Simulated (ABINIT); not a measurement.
Phonon calculation of ZnB (part 1 of 2)

ZnB (P4/mmm, 2 atoms in the cell), computed with Kohn-Sham DFT of a periodic cell, PBEsol, JTH PAW PBE v2.0, no spin polarisation (ABINIT 10.8.3).

The structure was built on a prototype by a generator; it need not be a known phase. The geometry was changed: volume scaled by 0.96.

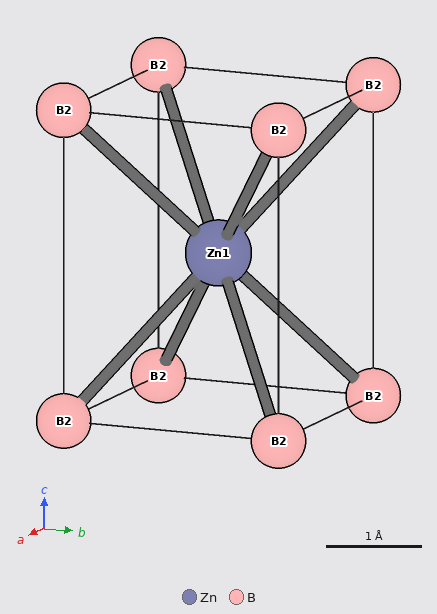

Figure 1. The structure (ball-and-stick view of the cell of the calculation, seen slightly off an axis; atoms are numbered from 1 in the order of the input). An atom can appear more than once, as a periodic image.

**The input**
```
# Datasets
ndtset 2

# Pseudopotentials
pp_dirpath "./"
pseudos "Zn.GGA_PBE-JTH.xml, B.GGA_PBE-JTH.xml"

# Structure
acell 3*1.0 Angstrom
rprim
     2.4712826064     0.0000000000     0.0000000000
     0.0000000000     2.4712826064     0.0000000000
     0.0000000000     0.0000000000     3.3466991091
ntypat 2
znucl 30 5
natom 2
typat 1 2
chkprim 0
chksymtnons 0
tolsym 1.0e-6
xred
            1/2            1/2            1/2
            0.0            0.0            0.0

# Plane-wave basis
ecut 22.0
pawecutdg 44.0
pawxcdev 0

# k points
ngkpt 8 8 6
nshiftk 1
shiftk 0.5 0.5 0.5

# Exchange and correlation
ixc -116133

# Bands and occupations
nband 16
occopt 3
tsmear 0.05 eV

# SCF cycle
nstep 80

# Output
prteig 0
prtebands 0
prtwf 0
prtden 0
prtpot 0

# Dataset 1: ground state
kptopt1 1
tolvrs1 1.0e-11
prtwf1 1
tolwfr1 1.0e-14
nbdbuf1 4
nline1 6

# Dataset 2: response at q = 0 to atomic displacements
rfphon2 1
rfatpol2 1 2
rfdir2 1 1 1
getwfk2 1
kptopt2 2
nqpt2 1
qpt2 0.0 0.0 0.0
tolvrs2 1.0e-8
```

**File mrgddb.in**
```
merged_DDB
ZnB
2
runo_DS1_DDB
runo_DS2_DDB
```

**File anaddb.abi**
```
ddb_filepath "merged_DDB"
output_file "anaddb.abo"
outdata_prefix "ana"
asr 1
chneut 0
dipdip 0
dieflag 0
enunit 0
eivec 1
nph1l 1
qph1l 0.0 0.0 0.0 1.0
```

Run as:
```bash
abinit run.abi > log 2>&1
mrgddb < mrgddb.in > mrgddb.log 2>&1
anaddb anaddb.abi > anaddb.log 2>&1
```

**The program's output**
```
.Version 10.8.3 of ABINIT
 DATASET    1 : space group P4/m m m (#123); Bravais tP (primitive tetrag.)
================================================================================
 Values of the parameters that define the memory need for DATASET  1.
     intxc =       0    ionmov =       0      iscf =      17    lmnmax =      18
     lnmax =       6     mgfft =      30  mpssoang =       3    mqgrid =    3001
     natom =       2  nloc_mem =       2    nspden =       1   nspinor =       1
    nsppol =       1      nsym =      16    n1xccc =       1    ntypat =       2
    occopt =       3   xclevel =       2
       mpw =         691          nfft =       12000          nkpt =          30
 PAW method is used; the additional fine FFT grid is defined by:
   mgfftf=        40    nfftf =     36000
================================================================================
================================================================================

 DATASET    2 : space group P4/m m m (#123); Bravais tP (primitive tetrag.)
================================================================================
 Values of the parameters that define the memory need for DATASET  2 (RF).
     intxc =       0      iscf =       7    lmnmax =      18     lnmax =       6
     mgfft =      30  mpssoang =       3    mqgrid =    3001     natom =       2
  nloc_mem =       2    nspden =       1   nspinor =       1    nsppol =       1
      nsym =      16    n1xccc =       1    ntypat =       2    occopt =       3
   xclevel =       2
      nfft =       12000          nkpt =         192
================================================================================
================================================================================

--------------------------------------------------------------------------------
------------- Echo of variables that govern the present computation ------------
--------------------------------------------------------------------------------
 -outvars: echo values of preprocessed input variables --------
            acell      1.8897261259E+00  1.8897261259E+00  1.8897261259E+00 Bohr
              amu      6.53900000E+01  1.08110000E+01
          chkprim           0
      chksymtnons           0
             ecut      2.20000000E+01 Hartree
           getwfk1          0
           getwfk2          1
             iscf1         17
             iscf2          7
              ixc     -116133
           jdtset        1    2
                       outvar_i_n : Printing only first  50 k-points.
           kptopt1          1
           kptopt2          2
         kptrlatt        8    0    0      0    8    0      0    0    6
          kptrlen      3.73603784E+01
            natom           2
            nband1         16
            nband2         16
           nbdbuf1          4
           nbdbuf2          2
           ndtset           2
            ngfft          20      20      30
          ngfftdg          30      30      40
             nkpt1         30
             nkpt2        192
            nline1          6
            nline2          4
             nqpt1          0
             nqpt2          1
            nstep          80
             nsym          16
           ntypat           2
                       prtocc : prtvol=0, do not print more k-points.
           occopt           3
        optdriver1          0
        optdriver2          1
        pawecutdg      4.40000000E+01 Hartree
         pawxcdev           0
           prtden           0
        prtebands           0
           prteig           0
            prtwf1          1
            prtwf2          0
           rfphon1          0
           rfphon2          1
            rprim      2.4712826064E+00  0.0000000000E+00  0.0000000000E+00
                       0.0000000000E+00  2.4712826064E+00  0.0000000000E+00
                       0.0000000000E+00  0.0000000000E+00  3.3466991091E+00
           shiftk      5.00000000E-01  5.00000000E-01  5.00000000E-01
          spgroup         123
           tolsym      1.00000000E-06
           tolvrs1     1.00000000E-11
           tolvrs2     1.00000000E-08
           tolwfr1     1.00000000E-14
           tolwfr2     0.00000000E+00
           tsmear      1.83746611E-03 Hartree
            typat      1  2
           useylm           1
                       outvars : Printing only first  50 k-points.
           xangst      1.2356413032E+00  1.2356413032E+00  1.6733495545E+00
                       0.0000000000E+00  0.0000000000E+00  0.0000000000E+00
            xcart      2.3350236529E+00  2.3350236529E+00  3.1621723710E+00
                       0.0000000000E+00  0.0000000000E+00  0.0000000000E+00
             xred      5.0000000000E-01  5.0000000000E-01  5.0000000000E-01
                       0.0000000000E+00  0.0000000000E+00  0.0000000000E+00
            znucl       30.00000    5.00000

================================================================================

 chkinp: Checking input parameters for consistency, jdtset=   1.

 chkinp: Checking input parameters for consistency, jdtset=   2.

================================================================================
== DATASET  1 ==================================================================

--- !DatasetInfo
iteration_state: {dtset: 1, }
dimensions: {natom: 2, nkpt: 30, mband: 16, nsppol: 1, nspinor: 1, nspden: 1, mpw: 691, }
cutoff_energies: {ecut:  22.0, pawecutdg:  44.0, }
electrons: {nelect:   1.50000000E+01, charge:   0.00000000E+00, occopt:   3.00000000E+00, tsmear:   1.83746611E-03, }
meta: {optdriver: 0, ionmov: 0, optcell: 0, iscf: 17, paral_kgb: 0, }
...

 Real(R)+Recip(G) space primitive vectors, cartesian coordinates (Bohr,Bohr^-1):
 R(1)=  4.6700473  0.0000000  0.0000000  G(1)=  0.2141306  0.0000000  0.0000000
 R(2)=  0.0000000  4.6700473  0.0000000  G(2)=  0.0000000  0.2141306  0.0000000
 R(3)=  0.0000000  0.0000000  6.3243447  G(3)=  0.0000000  0.0000000  0.1581191
 Unit cell volume ucvol=  1.3792980E+02 bohr^3
 Angles (23,13,12)=  9.00000000E+01  9.00000000E+01  9.00000000E+01 degrees

 Coarse grid specifications (used for wave-functions):

 getcut: wavevector=  0.0000  0.0000  0.0000  ngfft=  20  20  30
         ecut(hartree)=     22.000   => boxcut(ratio)=   2.02830

 Fine grid specifications (used for densities):

 getcut: wavevector=  0.0000  0.0000  0.0000  ngfft=  30  30  40
         ecut(hartree)=     44.000   => boxcut(ratio)=   2.11813

--- Pseudopotential description ------------------------------------------------
- pspini: atom type   1  psp file is ./Zn.GGA_PBE-JTH.xml
 Pseudopotential format is: paw10
 basis_size (lnmax)=  6 (lmn_size= 18), orbitals=   0   0   1   1   2   2
 Spheres core radius: rc_sph= 2.30769763
 Shapefunction is SIN type: shapef(r)=[sin(pi*r/rshp)/(pi*r/rshp)]**2
 Radius for shape functions =  1.80965103
 Compensation charge density is not taken into account in XC energy/potential

- pspini: atom type   2  psp file is ./B.GGA_PBE-JTH.xml
 Pseudopotential format is: paw10
 basis_size (lnmax)=  4 (lmn_size=  8), orbitals=   0   0   1   1
 Spheres core radius: rc_sph= 1.70616958
 Shapefunction is SIN type: shapef(r)=[sin(pi*r/rshp)/(pi*r/rshp)]**2
 Radius for shape functions =  1.40269776
 Compensation charge density is not taken into account in XC energy/potential

   1.86613179E+02                                ecore*ucvol(ha*bohr**3)
--------------------------------------------------------------------------------

================================================================================

--- !BeginCycle
iteration_state: {dtset: 1, }
solver: {iscf: 17, nstep: 80, nline: 6, wfoptalg: 10, }
tolerances: {tolwfr: 1.00E-14, tolvrs: 1.00E-11, }
...

     iter   Etot(hartree)      deltaE(h)  residm     nres2
 ETOT  1  -66.833409245068    -6.683E+01 2.204E+00 4.096E+00
 ETOT  2  -67.078021523439    -2.446E-01 2.379E-03 4.538E-01
 ETOT  3  -67.076065709462     1.956E-03 4.439E-02 3.071E-01
 ETOT  4  -67.074915566885     1.150E-03 7.066E-03 5.566E-03
 ETOT  5  -67.075132466199    -2.169E-04 5.131E-05 3.403E-03
 ETOT  6  -67.075158019979    -2.555E-05 2.026E-05 1.005E-02
 ETOT  7  -67.075128945206     2.907E-05 6.271E-05 1.862E-03
 ETOT  8  -67.075122022443     6.923E-06 1.323E-05 1.876E-04
 ETOT  9  -67.075123599890    -1.577E-06 1.245E-06 7.394E-05
 ETOT 10  -67.075123297868     3.020E-07 4.269E-07 2.383E-05
 ETOT 11  -67.075123292719     5.150E-09 2.131E-07 4.734E-05
 ETOT 12  -67.075123236414     5.630E-08 2.311E-07 1.319E-05
 ETOT 13  -67.075123222288     1.413E-08 1.074E-07 4.548E-06
 ETOT 14  -67.075123222575    -2.865E-10 1.421E-08 2.888E-06
 ETOT 15  -67.075123217533     5.041E-09 1.684E-08 2.889E-07
 ETOT 16  -67.075123217940    -4.066E-10 8.942E-09 2.914E-08
 ETOT 17  -67.075123219134    -1.194E-09 9.430E-11 1.779E-09
 ETOT 18  -67.075123219150    -1.559E-11 2.479E-12 1.223E-09
 ETOT 19  -67.075123219148     1.421E-12 1.394E-12 7.877E-10
 ETOT 20  -67.075123219146     2.444E-12 1.336E-12 4.140E-10
 ETOT 21  -67.075123219144     1.577E-12 1.264E-12 1.451E-10
 ETOT 22  -67.075123219145    -3.126E-13 2.823E-13 7.623E-11
 ETOT 23  -67.075123219144     5.400E-13 3.674E-14 4.634E-11
 ETOT 24  -67.075123219145    -4.405E-13 9.987E-15 4.571E-11
 ETOT 25  -67.075123219144     6.253E-13 6.540E-13 8.452E-13
 ETOT 26  -67.075123219144    -2.700E-13 2.010E-14 6.052E-13
 ETOT 27  -67.075123219144     4.405E-13 9.858E-15 2.103E-13

 At SCF step   27  max residual=  9.86E-15 < tolwfr=  1.00E-14 AND nres2   =  2.10E-13 < tolvrs=  1.00E-11 =>converged.

 Cartesian components of stress tensor (hartree/bohr^3)
  sigma(1 1)= -1.79754528E-05  sigma(3 2)=  0.00000000E+00
  sigma(2 2)= -1.79754528E-05  sigma(3 1)=  0.00000000E+00
  sigma(3 3)=  2.74475648E-05  sigma(2 1)=  0.00000000E+00

--- !ResultsGS
iteration_state: {dtset: 1, }
comment   : Summary of ground state results
lattice_vectors:
- [  4.6700473,   0.0000000,   0.0000000, ]
- [  0.0000000,   4.6700473,   0.0000000, ]
- [  0.0000000,   0.0000000,   6.3243447, ]
lattice_lengths: [   4.67005,    4.67005,    6.32434, ]
lattice_angles: [ 90.000,  90.000,  90.000, ] # degrees, (23, 13, 12)
lattice_volume:   1.3792980E+02
convergence: {deltae:  4.405E-13, res2:  2.103E-13, residm:  9.858E-15, diffor: null, }
etotal    :  -6.70751232E+01
entropy   :   0.00000000E+00
fermie    :   4.06943669E-01
cartesian_stress_tensor: # hartree/bohr^3
- [ -1.79754528E-05,   0.00000000E+00,   0.00000000E+00, ]
- [  0.00000000E+00,  -1.79754528E-05,   0.00000000E+00, ]
- [  0.00000000E+00,   0.00000000E+00,   2.74475648E-05, ]
pressure_GPa:   8.3392E-02
xred      :
- [  5.0000E-01,   5.0000E-01,   5.0000E-01, Zn]
- [  0.0000E+00,   0.0000E+00,   0.0000E+00,  B]
cartesian_forces: # hartree/bohr
- [ -0.00000000E+00,  -0.00000000E+00,  -0.00000000E+00, ]
- [ -0.00000000E+00,  -0.00000000E+00,  -0.00000000E+00, ]
force_length_stats: {min:   0.00000000E+00, max:   0.00000000E+00, mean:   0.00000000E+00, }
...

 Integrated electronic density in atomic spheres:
 ------------------------------------------------
 Atom  Sphere_radius  Integrated_density
    1        2.30770         10.95387262
    2        1.70617          1.48789894

================================================================================

 ----iterations are completed or convergence reached----

 Mean square residual over all n,k,spin=   35.699E-16; max=  98.579E-16
 reduced coordinates (array xred) for    2 atoms
       0.500000000000      0.500000000000      0.500000000000
       0.000000000000      0.000000000000      0.000000000000
 rms dE/dt=  0.0000E+00; max dE/dt=  0.0000E+00; dE/dt below (all hartree)
    1       0.000000000000      0.000000000000      0.000000000000
    2       0.000000000000      0.000000000000      0.000000000000

 cartesian coordinates (angstrom) at end:
    1      1.23564130320000     1.23564130320000     1.67334955455000
    2      0.00000000000000     0.00000000000000     0.00000000000000

 cartesian forces (hartree/bohr) at end:
    1     -0.00000000000000    -0.00000000000000    -0.00000000000000
    2     -0.00000000000000    -0.00000000000000    -0.00000000000000
 frms,max,avg= 0.0000000E+00 0.0000000E+00   0.000E+00  0.000E+00  0.000E+00 h/b
```

Timing: the PBEsol phonon run behind this took 1.8 min (wall time) on one thread of Arm Neoverse V1. The host was shared, so the time is rough.
